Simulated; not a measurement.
AlBSe₂ (SMILES [Se]=[B][Al+][Se-])

```xyz
4

Al    0.0000    0.0000   -0.9367
B     0.0000    0.0000    1.1326
Se    0.0000    0.0000    2.8676
Se    0.0000    0.0000   -3.0635
```

Geometry: PBE0-D3(BJ)/pcseg-1.

Method: isolated molecule in a Gaussian basis; Kohn-Sham density functional theory, functional PBE0.

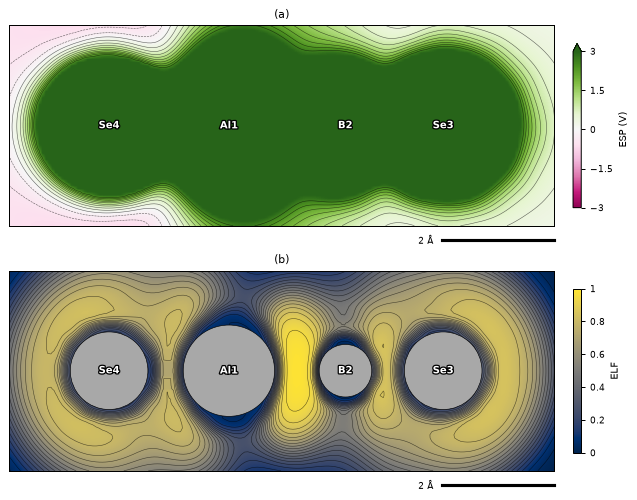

Figure 1. (a) electrostatic potential; (b) electron localisation function on a plane that holds the molecular axis. Grey discs cover the atomic cores in the ELF map.

> Describe what can be read from this map.

The plane passes through Al, B and Se nuclei. B–Se (1.74 Å): the ELF peaks at about 0.85 between the atoms; a covalent bond. Al–B (2.07 Å): the ELF peaks at about 1 between the atoms, as expected for a covalent bond. Al–Se (2.13 Å): the ELF peaks at about 0.70 in the valence shell of Se, 1.1 Å from its nucleus, and is about 0.70 at the midpoint. The ELF also peaks beside Se4 and Se3, away from the bonds: lone-pair regions. In this plane, outside the dense part of the molecule, the potential is most negative (−0.6 V) near Se4.

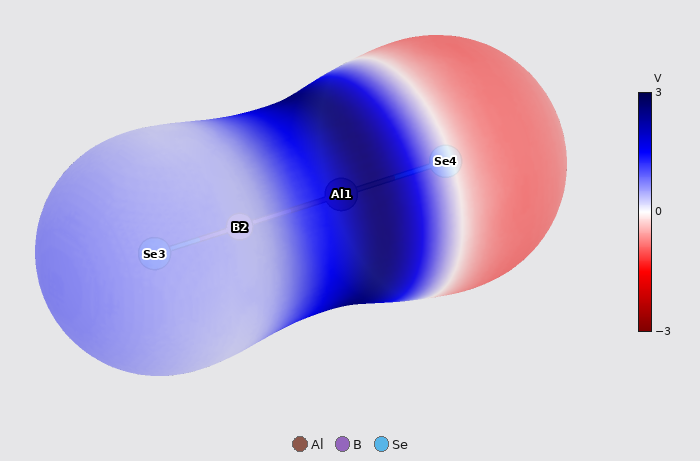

Figure 2. The electrostatic potential painted on the density surface at 0.002 e/bohr³, seen at a tilt; red is negative and blue positive.

> Describe the electrostatic potential map.

The most negative region (about −0.8 V, or −18 kcal/mol for a unit charge) lies over Se4, the most positive (about +2.6 V, or +60 kcal/mol for a unit charge) over Al1.

> What dipole moment does the calculation give?

Its dipole moment is 3.04 D.

Run time: the run behind this (4 atoms in its input) took 14 s of wall time on 2 threads of Arm Neoverse N1. The command was `dft run input.yaml --threads 2 --pin off --max-ram 4350MiB --events-out events.jsonl --progress --plain --runs-dir runs`. The host was shared with other jobs. The program was a development build.
